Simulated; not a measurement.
# Where K sits on Ag(100)

K atoms on one face of an Ag(100) slab of four planes, one for every four atoms of the outermost plane. The atoms were relaxed with PBE. Deeper planes are drawn paler.

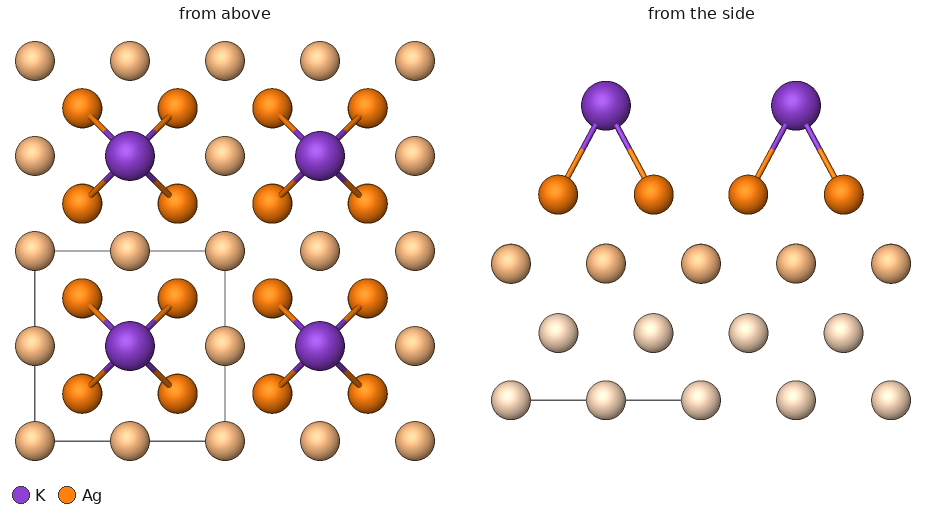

Each K sits in a hollow between four atoms, 2.71 Å above the outermost plane of Ag, with K–Ag distances of 3.40 Å. Whether another site would be lower in energy isn't told by this run.

The run (relaxation of atoms and DOS, PBE, KAg16, 17 atoms, k-mesh 6×6×1, cutoff 420 eV) took 96 s on 4 threads of AMD EPYC 9R14 (Zen 4), shared host.
